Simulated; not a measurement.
Molecular dynamics, with input and output: SiNH5OF2 (part 1 of 4)

System: SiNH5OF2.
Method: RKS CAM-B3LYP-D4/def2-SVP.

It belongs to a series of runs on one base structure; here: dynamics from the highest image of the converged band. Figures and captions count atoms from 1; the log counts them from 0 in places.

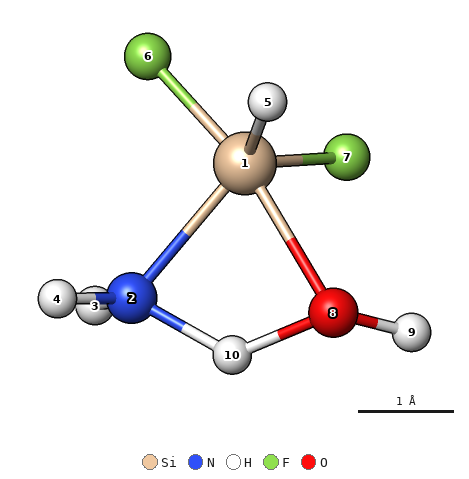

*The structure as given in the input (ball-and-stick view, seen at a tilt; atoms are numbered from 1 in the order of the input).*

Bond lengths as drawn: F–Si 1.63 to 1.64 Å, H–N 1.02 to 1.27 Å, H–O 0.97 to 1.23 Å, H–Si 1.47 Å, N–Si 1.86 Å and O–Si 1.93 Å.

Input file:
```yaml
crystal:
  periodic: [false, false, false]
  atoms:
    - { symbol: Si, position_ang: [0.159268, -0.158897, 0.159373] }
    - { symbol: "N", position_ang: [0.055112, -0.13126, 2.018171] }
    - { symbol: H, position_ang: [-0.900267, -0.035458, 2.365179] }
    - { symbol: H, position_ang: [0.627751, 0.576675, 2.480084] }
    - { symbol: H, position_ang: [1.373819, 0.265555, -0.554127] }
    - { symbol: F, position_ang: [-0.709446, 1.220808, -0.048722] }
    - { symbol: F, position_ang: [-0.954293, -1.148522, -0.504039] }
    - { symbol: O, position_ang: [1.072273, -1.739673, 0.772965] }
    - { symbol: H, position_ang: [0.726999, -2.57922, 0.441996] }
    - { symbol: H, position_ang: [0.599084, -1.259308, 1.805519] }
basis:
  gaussian: { orbitals: def2-SVP }
hamiltonian:
  xc: cam_b3lyp
  dispersion: d4
md:
  timestep: 0.5
  n_steps: 200
  ensemble: nve
  temperature: 300.0
  initial_velocities: maxwell_boltzmann
  seed: 11746
```

Command:
```bash
dft run input.yaml --threads 4 --pin off --max-ram 5120MiB --backend cpu --events-out ev --progress --plain --runs-dir out
```

What the program printed:
```
Engine: dft, aarch64-unknown-linux-gnu
Functional definition: CAM-B3LYP
  parameter alpha = 0.19
  parameter beta = 0.46
  parameter omega = 0.33/bohr
  parameter ac = 0.81
  exchange = (1 - alpha - beta)*b88_x + beta*b88_x_sr(omega) + alpha*exact_x + beta*exact_x_lr(omega)
  correlation = (1 - ac)*vwn5_c + ac*lyp_c
1019 factors; integrals over basis functions are off by at most 3.9e-4 eV
324 factors; integrals over basis functions are off by at most 9.1e-7 eV
mean field evaluation 1: about -16914.1079 eV, gradient 6.6e1 eV
mean field evaluation 2: about -16912.5738 eV, gradient 7.5e1 eV
mean field evaluation 4: about -16921.5169 eV, gradient 2.5e0 eV
mean field evaluation 8: about -16921.5379 eV, gradient 1.1e-1 eV
mean field evaluation 16: about -16921.5379 eV, gradient 1.6e-5 eV
mean field -16921.53790358 eV, -621.8550481264 hartree, gradient 1.6e-5 eV, S^2 0.000000; 0 other end points of the search recorded, 0 dependent functions left out
the calculation of the forces begins
reference -16921.53800893 eV, -621.8550519979 hartree; 26, 26 occupied and 73, 73 virtual orbitals, 1019 factors
md step     0: t =     0.00 fs  T =   300.0 K  F+E_penalty+E_count = -16921.68375544 eV  E_kin = 0.310224 eV  conserved = -16921.37353144 eV  (26 SCF iters)
these checks for a lower state are left out or cut short: starts, cluster_reference, orbital_swaps, neighbouring_geometries, increment
1019 factors; integrals over basis functions are off by at most 3.9e-4 eV
324 factors; integrals over basis functions are off by at most 9.1e-7 eV
mean field -16921.52878375 eV, -621.8547129787 hartree, gradient 6.5e-5 eV, S^2 0.000000; 0 other end points of the search recorded, 0 dependent functions left out
the calculation of the forces begins
reference -16921.52888834 eV, -621.8547168221 hartree; 26, 26 occupied and 73, 73 virtual orbitals, 1019 factors
md step     1: t =     0.50 fs  T =   291.4 K  F+E_penalty+E_count = -16921.67473982 eV  E_kin = 0.301337 eV  conserved = -16921.37340243 eV  (27 SCF iters)
[... from here on the SCF iterations and repeated set-up lines of each step are left out, up to the last step ...]
md step     2: t =     1.00 fs  T =   268.7 K  F+E_penalty+E_count = -16921.65076271 eV  E_kin = 0.277866 eV  conserved = -16921.37289653 eV  (27 SCF iters)
md step     3: t =     1.50 fs  T =   239.5 K  F+E_penalty+E_count = -16921.61990217 eV  E_kin = 0.247686 eV  conserved = -16921.37221593 eV  (27 SCF iters)
md step     4: t =     2.00 fs  T =   213.8 K  F+E_penalty+E_count = -16921.59274647 eV  E_kin = 0.221038 eV  conserved = -16921.37170858 eV  (27 SCF iters)
md step     5: t =     2.50 fs  T =   198.7 K  F+E_penalty+E_count = -16921.57712425 eV  E_kin = 0.205479 eV  conserved = -16921.37164529 eV  (27 SCF iters)
md step     6: t =     3.00 fs  T =   195.4 K  F+E_penalty+E_count = -16921.57408618 eV  E_kin = 0.202076 eV  conserved = -16921.37201026 eV  (27 SCF iters)
md step     7: t =     3.50 fs  T =   198.8 K  F+E_penalty+E_count = -16921.57812211 eV  E_kin = 0.205599 eV  conserved = -16921.37252279 eV  (27 SCF iters)
md step     8: t =     4.00 fs  T =   201.6 K  F+E_penalty+E_count = -16921.58131793 eV  E_kin = 0.208455 eV  conserved = -16921.37286279 eV  (27 SCF iters)
md step     9: t =     4.50 fs  T =   198.6 K  F+E_penalty+E_count = -16921.57821123 eV  E_kin = 0.205337 eV  conserved = -16921.37287427 eV  (27 SCF iters)
md step    10: t =     5.00 fs  T =   189.3 K  F+E_penalty+E_count = -16921.56831178 eV  E_kin = 0.195712 eV  conserved = -16921.37259994 eV  (27 SCF iters)
md step    11: t =     5.50 fs  T =   177.4 K  F+E_penalty+E_count = -16921.55561596 eV  E_kin = 0.183421 eV  conserved = -16921.37219482 eV  (27 SCF iters)
md step    12: t =     6.00 fs  T =   168.7 K  F+E_penalty+E_count = -16921.54629971 eV  E_kin = 0.174475 eV  conserved = -16921.37182515 eV  (27 SCF iters)
md step    13: t =     6.50 fs  T =   168.7 K  F+E_penalty+E_count = -16921.54610744 eV  E_kin = 0.174495 eV  conserved = -16921.37161280 eV  (27 SCF iters)
md step    14: t =     7.00 fs  T =   180.6 K  F+E_penalty+E_count = -16921.55837719 eV  E_kin = 0.186760 eV  conserved = -16921.37161749 eV  (27 SCF iters)
md step    15: t =     7.50 fs  T =   204.2 K  F+E_penalty+E_count = -16921.58303570 eV  E_kin = 0.211194 eV  conserved = -16921.37184127 eV  (27 SCF iters)
md step    16: t =     8.00 fs  T =   236.3 K  F+E_penalty+E_count = -16921.61655711 eV  E_kin = 0.244325 eV  conserved = -16921.37223258 eV  (27 SCF iters)
md step    17: t =     8.50 fs  T =   270.9 K  F+E_penalty+E_count = -16921.65281420 eV  E_kin = 0.280123 eV  conserved = -16921.37269073 eV  (27 SCF iters)
md step    18: t =     9.00 fs  T =   301.4 K  F+E_penalty+E_count = -16921.68474363 eV  E_kin = 0.311671 eV  conserved = -16921.37307215 eV  (27 SCF iters)
md step    19: t =     9.50 fs  T =   322.4 K  F+E_penalty+E_count = -16921.70665287 eV  E_kin = 0.333432 eV  conserved = -16921.37322062 eV  (27 SCF iters)
md step    20: t =    10.00 fs  T =   332.3 K  F+E_penalty+E_count = -16921.71662432 eV  E_kin = 0.343586 eV  conserved = -16921.37303804 eV  (27 SCF iters)
md step    21: t =    10.50 fs  T =   333.9 K  F+E_penalty+E_count = -16921.71789675 eV  E_kin = 0.345319 eV  conserved = -16921.37257752 eV  (27 SCF iters)
md step    22: t =    11.00 fs  T =   334.4 K  F+E_penalty+E_count = -16921.71785962 eV  E_kin = 0.345776 eV  conserved = -16921.37208374 eV  (26 SCF iters)
md step    23: t =    11.50 fs  T =   340.8 K  F+E_penalty+E_count = -16921.72424205 eV  E_kin = 0.352367 eV  conserved = -16921.37187535 eV  (26 SCF iters)
md step    24: t =    12.00 fs  T =   356.1 K  F+E_penalty+E_count = -16921.74033383 eV  E_kin = 0.368223 eV  conserved = -16921.37211071 eV  (26 SCF iters)
md step    25: t =    12.50 fs  T =   377.2 K  F+E_penalty+E_count = -16921.76265183 eV  E_kin = 0.390005 eV  conserved = -16921.37264691 eV  (26 SCF iters)
md step    26: t =    13.00 fs  T =   396.4 K  F+E_penalty+E_count = -16921.78305464 eV  E_kin = 0.409907 eV  conserved = -16921.37314801 eV  (26 SCF iters)
md step    27: t =    13.50 fs  T =   406.6 K  F+E_penalty+E_count = -16921.79375500 eV  E_kin = 0.420421 eV  conserved = -16921.37333350 eV  (26 SCF iters)
md step    28: t =    14.00 fs  T =   404.7 K  F+E_penalty+E_count = -16921.79162831 eV  E_kin = 0.418492 eV  conserved = -16921.37313592 eV  (26 SCF iters)
md step    29: t =    14.50 fs  T =   393.3 K  F+E_penalty+E_count = -16921.77940109 eV  E_kin = 0.406718 eV  conserved = -16921.37268349 eV  (26 SCF iters)
md step    30: t =    15.00 fs  T =   378.8 K  F+E_penalty+E_count = -16921.76384548 eV  E_kin = 0.391663 eV  conserved = -16921.37218282 eV  (26 SCF iters)
md step    31: t =    15.50 fs  T =   368.3 K  F+E_penalty+E_count = -16921.75266394 eV  E_kin = 0.380857 eV  conserved = -16921.37180690 eV  (26 SCF iters)
md step    32: t =    16.00 fs  T =   367.6 K  F+E_penalty+E_count = -16921.75176072 eV  E_kin = 0.380116 eV  conserved = -16921.37164472 eV  (26 SCF iters)
md step    33: t =    16.50 fs  T =   379.1 K  F+E_penalty+E_count = -16921.76375058 eV  E_kin = 0.392044 eV  conserved = -16921.37170693 eV  (26 SCF iters)
md step    34: t =    17.00 fs  T =   402.0 K  F+E_penalty+E_count = -16921.78769900 eV  E_kin = 0.415744 eV  conserved = -16921.37195507 eV  (26 SCF iters)
md step    35: t =    17.50 fs  T =   432.6 K  F+E_penalty+E_count = -16921.81969180 eV  E_kin = 0.447367 eV  conserved = -16921.37232444 eV  (26 SCF iters)
md step    36: t =    18.00 fs  T =   465.3 K  F+E_penalty+E_count = -16921.85390600 eV  E_kin = 0.481183 eV  conserved = -16921.37272344 eV  (26 SCF iters)
md step    37: t =    18.50 fs  T =   494.2 K  F+E_penalty+E_count = -16921.88412133 eV  E_kin = 0.511089 eV  conserved = -16921.37303256 eV  (26 SCF iters, 3 dispersion substeps)
md step    38: t =    19.00 fs  T =   515.0 K  F+E_penalty+E_count = -16921.90563168 eV  E_kin = 0.532505 eV  conserved = -16921.37312714 eV  (26 SCF iters, 3 dispersion substeps)
md step    39: t =    19.50 fs  T =   526.3 K  F+E_penalty+E_count = -16921.91713508 eV  E_kin = 0.544191 eV  conserved = -16921.37294387 eV  (26 SCF iters, 3 dispersion substeps)
md step    40: t =    20.00 fs  T =   530.9 K  F+E_penalty+E_count = -16921.92157569 eV  E_kin = 0.549012 eV  conserved = -16921.37256394 eV  (26 SCF iters, 3 dispersion substeps)
md step    41: t =    20.50 fs  T =   534.4 K  F+E_penalty+E_count = -16921.92479726 eV  E_kin = 0.552579 eV  conserved = -16921.37221816 eV  (26 SCF iters, 3 dispersion substeps)
md step    42: t =    21.00 fs  T =   541.4 K  F+E_penalty+E_count = -16921.93204218 eV  E_kin = 0.559890 eV  conserved = -16921.37215197 eV  (26 SCF iters, 3 dispersion substeps)
md step    43: t =    21.50 fs  T =   553.1 K  F+E_penalty+E_count = -16921.94433440 eV  E_kin = 0.571906 eV  conserved = -16921.37242866 eV  (26 SCF iters, 3 dispersion substeps)
md step    44: t =    22.00 fs  T =   565.4 K  F+E_penalty+E_count = -16921.95756652 eV  E_kin = 0.584701 eV  conserved = -16921.37286541 eV  (26 SCF iters, 3 dispersion substeps)
md step    45: t =    22.50 fs  T =   572.5 K  F+E_penalty+E_count = -16921.96517586 eV  E_kin = 0.591995 eV  conserved = -16921.37318094 eV  (26 SCF iters, 3 dispersion substeps)
md step    46: t =    23.00 fs  T =   569.7 K  F+E_penalty+E_count = -16921.96230501 eV  E_kin = 0.589100 eV  conserved = -16921.37320479 eV  (26 SCF iters, 3 dispersion substeps)
md step    47: t =    23.50 fs  T =   556.5 K  F+E_penalty+E_count = -16921.94841874 eV  E_kin = 0.575459 eV  conserved = -16921.37295993 eV  (26 SCF iters, 3 dispersion substeps)
md step    48: t =    24.00 fs  T =   536.2 K  F+E_penalty+E_count = -16921.92708817 eV  E_kin = 0.554497 eV  conserved = -16921.37259149 eV  (26 SCF iters, 3 dispersion substeps)
md step    49: t =    24.50 fs  T =   514.1 K  F+E_penalty+E_count = -16921.90389235 eV  E_kin = 0.531647 eV  conserved = -16921.37224540 eV  (26 SCF iters, 3 dispersion substeps)
md step    50: t =    25.00 fs  T =   495.3 K  F+E_penalty+E_count = -16921.88419523 eV  E_kin = 0.512195 eV  conserved = -16921.37199980 eV  (26 SCF iters, 3 dispersion substeps)
md step    51: t =    25.50 fs  T =   483.5 K  F+E_penalty+E_count = -16921.87186316 eV  E_kin = 0.499990 eV  conserved = -16921.37187325 eV  (26 SCF iters, 3 dispersion substeps)
md step    52: t =    26.00 fs  T =   480.6 K  F+E_penalty+E_count = -16921.86888818 eV  E_kin = 0.497024 eV  conserved = -16921.37186452 eV  (26 SCF iters, 3 dispersion substeps)
md step    53: t =    26.50 fs  T =   486.8 K  F+E_penalty+E_count = -16921.87535715 eV  E_kin = 0.503379 eV  conserved = -16921.37197848 eV  (26 SCF iters, 3 dispersion substeps)
md step    54: t =    27.00 fs  T =   500.1 K  F+E_penalty+E_count = -16921.88940262 eV  E_kin = 0.517189 eV  conserved = -16921.37221367 eV  (26 SCF iters, 3 dispersion substeps)
md step    55: t =    27.50 fs  T =   517.1 K  F+E_penalty+E_count = -16921.90730332 eV  E_kin = 0.534774 eV  conserved = -16921.37252910 eV  (26 SCF iters, 3 dispersion substeps)
md step    56: t =    28.00 fs  T =   533.2 K  F+E_penalty+E_count = -16921.92421674 eV  E_kin = 0.551397 eV  conserved = -16921.37281997 eV  (26 SCF iters, 3 dispersion substeps)
md step    57: t =    28.50 fs  T =   544.3 K  F+E_penalty+E_count = -16921.93583744 eV  E_kin = 0.562895 eV  conserved = -16921.37294227 eV  (26 SCF iters, 3 dispersion substeps)
md step    58: t =    29.00 fs  T =   549.0 K  F+E_penalty+E_count = -16921.94055248 eV  E_kin = 0.567755 eV  conserved = -16921.37279713 eV  (26 SCF iters, 3 dispersion substeps)
md step    59: t =    29.50 fs  T =   549.7 K  F+E_penalty+E_count = -16921.94082650 eV  E_kin = 0.568397 eV  conserved = -16921.37242929 eV  (26 SCF iters, 3 dispersion substeps)
md step    60: t =    30.00 fs  T =   551.6 K  F+E_penalty+E_count = -16921.94239674 eV  E_kin = 0.570347 eV  conserved = -16921.37204973 eV  (27 SCF iters, 3 dispersion substeps)
md step    61: t =    30.50 fs  T =   560.0 K  F+E_penalty+E_count = -16921.95104703 eV  E_kin = 0.579131 eV  conserved = -16921.37191597 eV  (26 SCF iters, 3 dispersion substeps)
md step    62: t =    31.00 fs  T =   577.0 K  F+E_penalty+E_count = -16921.96877681 eV  E_kin = 0.596636 eV  conserved = -16921.37214060 eV  (26 SCF iters, 3 dispersion substeps)
md step    63: t =    31.50 fs  T =   599.1 K  F+E_penalty+E_count = -16921.99213544 eV  E_kin = 0.619529 eV  conserved = -16921.37260686 eV  (26 SCF iters, 3 dispersion substeps)
md step    64: t =    32.00 fs  T =   619.7 K  F+E_penalty+E_count = -16922.01393849 eV  E_kin = 0.640868 eV  conserved = -16921.37307076 eV  (26 SCF iters, 3 dispersion substeps)
md step    65: t =    32.50 fs  T =   632.1 K  F+E_penalty+E_count = -16922.02692865 eV  E_kin = 0.653597 eV  conserved = -16921.37333188 eV  (26 SCF iters, 3 dispersion substeps)
md step    66: t =    33.00 fs  T =   632.0 K  F+E_penalty+E_count = -16922.02690242 eV  E_kin = 0.653585 eV  conserved = -16921.37331766 eV  (26 SCF iters, 3 dispersion substeps)
md step    67: t =    33.50 fs  T =   619.8 K  F+E_penalty+E_count = -16922.01395486 eV  E_kin = 0.640890 eV  conserved = -16921.37306447 eV  (26 SCF iters, 3 dispersion substeps)
md step    68: t =    34.00 fs  T =   598.9 K  F+E_penalty+E_count = -16921.99201278 eV  E_kin = 0.619349 eV  conserved = -16921.37266382 eV  (26 SCF iters, 3 dispersion substeps)
md step    69: t =    34.50 fs  T =   575.6 K  F+E_penalty+E_count = -16921.96741077 eV  E_kin = 0.595183 eV  conserved = -16921.37222784 eV  (26 SCF iters, 3 dispersion substeps)
md step    70: t =    35.00 fs  T =   556.3 K  F+E_penalty+E_count = -16921.94708091 eV  E_kin = 0.575210 eV  conserved = -16921.37187051 eV  (26 SCF iters, 3 dispersion substeps)
md step    71: t =    35.50 fs  T =   546.4 K  F+E_penalty+E_count = -16921.93670078 eV  E_kin = 0.565011 eV  conserved = -16921.37169000 eV  (26 SCF iters, 3 dispersion substeps)
md step    72: t =    36.00 fs  T =   548.7 K  F+E_penalty+E_count = -16921.93912496 eV  E_kin = 0.567382 eV  conserved = -16921.37174288 eV  (26 SCF iters, 3 dispersion substeps)
md step    73: t =    36.50 fs  T =   562.3 K  F+E_penalty+E_count = -16921.95350576 eV  E_kin = 0.581485 eV  conserved = -16921.37202045 eV  (26 SCF iters, 3 dispersion substeps)
md step    74: t =    37.00 fs  T =   583.2 K  F+E_penalty+E_count = -16921.97548220 eV  E_kin = 0.603048 eV  conserved = -16921.37243441 eV  (26 SCF iters, 3 dispersion substeps)
md step    75: t =    37.50 fs  T =   605.2 K  F+E_penalty+E_count = -16921.99863206 eV  E_kin = 0.625807 eV  conserved = -16921.37282542 eV  (26 SCF iters, 3 dispersion substeps)
md step    76: t =    38.00 fs  T =   622.8 K  F+E_penalty+E_count = -16922.01699919 eV  E_kin = 0.643991 eV  conserved = -16921.37300861 eV  (26 SCF iters, 3 dispersion substeps)
md step    77: t =    38.50 fs  T =   633.5 K  F+E_penalty+E_count = -16922.02792745 eV  E_kin = 0.655064 eV  conserved = -16921.37286345 eV  (26 SCF iters, 3 dispersion substeps)
md step    78: t =    39.00 fs  T =   639.6 K  F+E_penalty+E_count = -16922.03380117 eV  E_kin = 0.661364 eV  conserved = -16921.37243727 eV  (26 SCF iters, 3 dispersion substeps)
md step    79: t =    39.50 fs  T =   647.2 K  F+E_penalty+E_count = -16922.04118641 eV  E_kin = 0.669210 eV  conserved = -16921.37197596 eV  (26 SCF iters, 3 dispersion substeps)
md step    80: t =    40.00 fs  T =   662.7 K  F+E_penalty+E_count = -16922.05705322 eV  E_kin = 0.685257 eV  conserved = -16921.37179645 eV  (26 SCF iters, 3 dispersion substeps)
md step    81: t =    40.50 fs  T =   688.5 K  F+E_penalty+E_count = -16922.08404096 eV  E_kin = 0.711981 eV  conserved = -16921.37206015 eV  (27 SCF iters, 3 dispersion substeps)
md step    82: t =    41.00 fs  T =   720.9 K  F+E_penalty+E_count = -16922.11806640 eV  E_kin = 0.745418 eV  conserved = -16921.37264817 eV  (26 SCF iters, 3 dispersion substeps)
md step    83: t =    41.50 fs  T =   751.2 K  F+E_penalty+E_count = -16922.15006472 eV  E_kin = 0.776804 eV  conserved = -16921.37326079 eV  (26 SCF iters, 3 dispersion substeps)
md step    84: t =    42.00 fs  T =   770.6 K  F+E_penalty+E_count = -16922.17048267 eV  E_kin = 0.796861 eV  conserved = -16921.37362202 eV  (26 SCF iters, 3 dispersion substeps)
md step    85: t =    42.50 fs  T =   773.6 K  F+E_penalty+E_count = -16922.17353688 eV  E_kin = 0.799926 eV  conserved = -16921.37361084 eV  (26 SCF iters, 3 dispersion substeps)
md step    86: t =    43.00 fs  T =   760.0 K  F+E_penalty+E_count = -16922.15920222 eV  E_kin = 0.785935 eV  conserved = -16921.37326693 eV  (26 SCF iters, 3 dispersion substeps)
md step    87: t =    43.50 fs  T =   734.9 K  F+E_penalty+E_count = -16922.13270441 eV  E_kin = 0.759972 eV  conserved = -16921.37273226 eV  (26 SCF iters, 3 dispersion substeps)
md step    88: t =    44.00 fs  T =   706.1 K  F+E_penalty+E_count = -16922.10233883 eV  E_kin = 0.730151 eV  conserved = -16921.37218759 eV  (26 SCF iters, 3 dispersion substeps)
md step    89: t =    44.50 fs  T =   681.6 K  F+E_penalty+E_count = -16922.07661951 eV  E_kin = 0.704820 eV  conserved = -16921.37179934 eV  (26 SCF iters, 3 dispersion substeps)
md step    90: t =    45.00 fs  T =   667.2 K  F+E_penalty+E_count = -16922.06161899 eV  E_kin = 0.689939 eV  conserved = -16921.37168033 eV  (26 SCF iters, 3 dispersion substeps)
md step    91: t =    45.50 fs  T =   664.7 K  F+E_penalty+E_count = -16922.05916649 eV  E_kin = 0.687306 eV  conserved = -16921.37186056 eV  (26 SCF iters, 3 dispersion substeps)
md step    92: t =    46.00 fs  T =   671.2 K  F+E_penalty+E_count = -16922.06637958 eV  E_kin = 0.694105 eV  conserved = -16921.37227472 eV  (26 SCF iters, 3 dispersion substeps)
md step    93: t =    46.50 fs  T =   680.8 K  F+E_penalty+E_count = -16922.07674588 eV  E_kin = 0.703980 eV  conserved = -16921.37276555 eV  (26 SCF iters, 3 dispersion substeps)
md step    94: t =    47.00 fs  T =   686.2 K  F+E_penalty+E_count = -16922.08265796 eV  E_kin = 0.709544 eV  conserved = -16921.37311396 eV  (26 SCF iters, 3 dispersion substeps)
md step    95: t =    47.50 fs  T =   682.5 K  F+E_penalty+E_count = -16922.07884644 eV  E_kin = 0.705731 eV  conserved = -16921.37311502 eV  (26 SCF iters, 3 dispersion substeps)
md step    96: t =    48.00 fs  T =   669.9 K  F+E_penalty+E_count = -16922.06547073 eV  E_kin = 0.692770 eV  conserved = -16921.37270028 eV  (26 SCF iters, 3 dispersion substeps)
md step    97: t =    48.50 fs  T =   654.7 K  F+E_penalty+E_count = -16922.04900642 eV  E_kin = 0.676963 eV  conserved = -16921.37204349 eV  (26 SCF iters, 3 dispersion substeps)
md step    98: t =    49.00 fs  T =   645.9 K  F+E_penalty+E_count = -16922.03945117 eV  E_kin = 0.667924 eV  conserved = -16921.37152704 eV  (26 SCF iters, 3 dispersion substeps)
md step    99: t =    49.50 fs  T =   650.9 K  F+E_penalty+E_count = -16922.04454761 eV  E_kin = 0.673044 eV  conserved = -16921.37150318 eV  (26 SCF iters, 3 dispersion substeps)
md step   100: t =    50.00 fs  T =   669.7 K  F+E_penalty+E_count = -16922.06458032 eV  E_kin = 0.692560 eV  conserved = -16921.37202074 eV  (26 SCF iters, 3 dispersion substeps)
md step   101: t =    50.50 fs  T =   695.2 K  F+E_penalty+E_count = -16922.09167651 eV  E_kin = 0.718892 eV  conserved = -16921.37278427 eV  (26 SCF iters, 3 dispersion substeps)
md step   102: t =    51.00 fs  T =   716.4 K  F+E_penalty+E_count = -16922.11418986 eV  E_kin = 0.740805 eV  conserved = -16921.37338505 eV  (26 SCF iters, 3 dispersion substeps)
```

Run time: the CAM-B3LYP-D4/def2-SVP dynamics run behind this (10 atoms in its input) needed 4 min on 4 threads of Arm Neoverse V1, with a peak memory of 0.24 GiB. The host was shared, so the time is rough. The program was a development build.
